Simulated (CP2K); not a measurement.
Consider tert-butanol at its PBE geometry (Å).

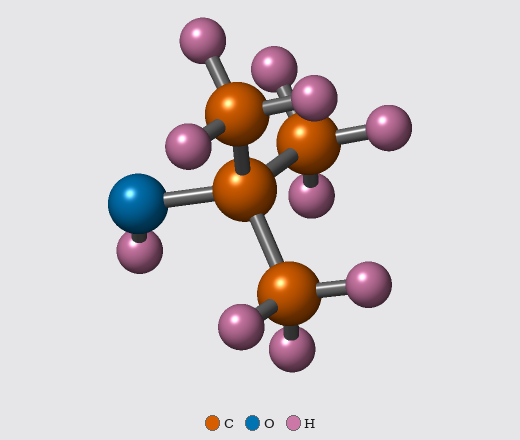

The molecule (carbon orange, oxygen blue, hydrogen pink).

```xyz
15

C    -0.1690   -1.3807   -0.4320
C    -0.0987    0.0081    0.2143
C    -0.6002    1.0937   -0.7434
C     1.3208    0.3174    0.6866
O    -0.9039    0.0206    1.4293
H     0.4666   -1.4338   -1.3275
H     0.1671   -2.1473    0.2786
H    -1.1980   -1.6213   -0.7386
H    -0.5635    2.0746   -0.2513
H     0.0171    1.1362   -1.6520
H    -1.6381    0.8985   -1.0520
H     2.0163    0.3291   -0.1632
H     1.6584   -0.4387    1.4071
H     1.3502    1.2999    1.1758
H    -1.8251   -0.1563    1.1681
```

Method: CP2K XAS_TDP, all-electron GAPW, PBEh(45%), aug-cc-pVDZ, TDA, no relativity.

**Question.** Where do the C K-edge lines lie, and how strong are they?

Leading lines: C1 283.44 eV and C2 285.62 eV. The leading line of an atom is its first one with 35 % of the strongest within 2.5 eV of its lowest line over the strength cut. 

The first six lines of each atom with a strength over 0.0015:

```csv
atom,energy (eV),states,"strength, one atom"
"C1 (bonded to C and 3 H), 2 alike",283.44,1,0.0075
,284.20,1,0.0190
,284.42,1,0.0171
,284.74,1,0.0023
,285.05,1,0.0024
,285.22,1,0.0045
C2 (bonded to 3 C and O),285.62,1,0.0141
,286.17,1,0.0296
,286.71,1,0.0035
,286.79,1,0.0032
,287.13,1,0.0076
,287.21,1,0.0069
```

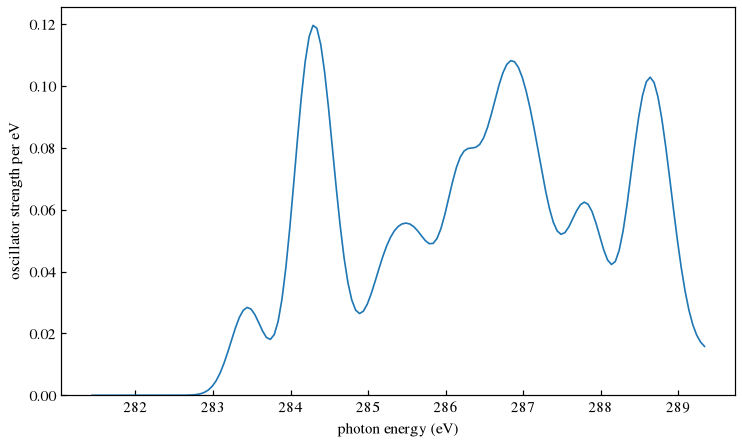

All atoms added, broadened by 0.5 eV.

Lines are vertical, at one geometry, with no vibrational structure. Without a correction of the core level, line positions, and the gaps between valence and Rydberg lines, follow the share of exact exchange. At this level such K lines come out 3 to 6 eV under measured ones. Atoms with the same bonds but other surroundings in this conformer are left out. These values hold no scalar relativity, about 0.1 eV for C 1s. Rydberg lines, and the discretised continuum above threshold, depend on the basis and the box.

Cost of the run (CP2K, core-level spectrum, PBEh(45%), all-electron, C4H10O, 15 atoms, basis aug-cc-pVDZ): 2.1 min of wall time on 2 threads of Intel Xeon Platinum 8375C at 2.90GHz (Ice Lake), shared host.

[Banner, clock and machine lines of the logs are left out without a mark of their own.]

[Logs are printed without paths, hosts, clocks, repeated set-up lines and the standing remarks that a program may print on its own settings, such as how far it seeks lower states.]

[Hosts, paths, dates, database ids (printed as entryN), source tags and the programs' standing remarks are cut or masked in the printed files.]
